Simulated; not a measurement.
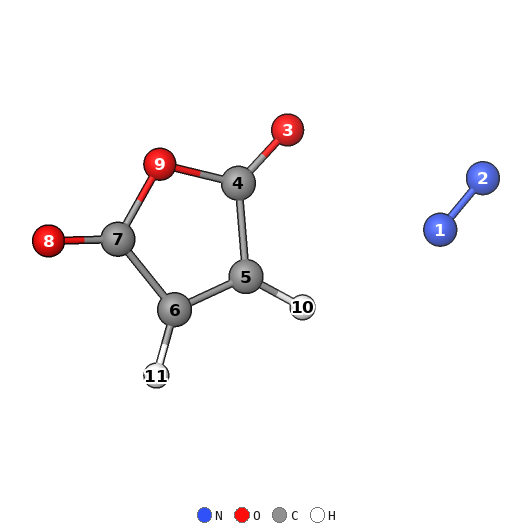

The atoms are numbered. The geometry was computed by an optimisation with PBE-D4/def2-SVP. No frequency run is at hand to confirm it as a minimum.

How are the neighbours of atom 5 arranged?

Answer. C5 has 3 neighbours (C4 at 1.49, C6 at 1.35, H10 at 1.10 Å); the arrangement is trigonal planar.

How are the neighbours of atom 9 arranged?

Answer. O9 has 2 neighbours (C4 at 1.40, C7 at 1.40 Å); the arrangement is bent.

Describe the coordination of atom 6.

Answer. C6 has 3 neighbours (C5 at 1.35, C7 at 1.49, H11 at 1.10 Å); the arrangement is trigonal planar.

What is the geometry at C4?

Answer. C4 has 3 neighbours (O3 at 1.20, C5 at 1.49, O9 at 1.40 Å); the arrangement is trigonal planar.

What is the dihedral angle C4–C5–C6–C7?

Answer. 0° in size, that is syn (eclipsed).

Time and hardware: the run behind this (11 atoms in its input) took 47 s of wall time on one NVIDIA H100 GPU, with 3 threads (processor not recorded). The GPU was shared, and the program was a development build.
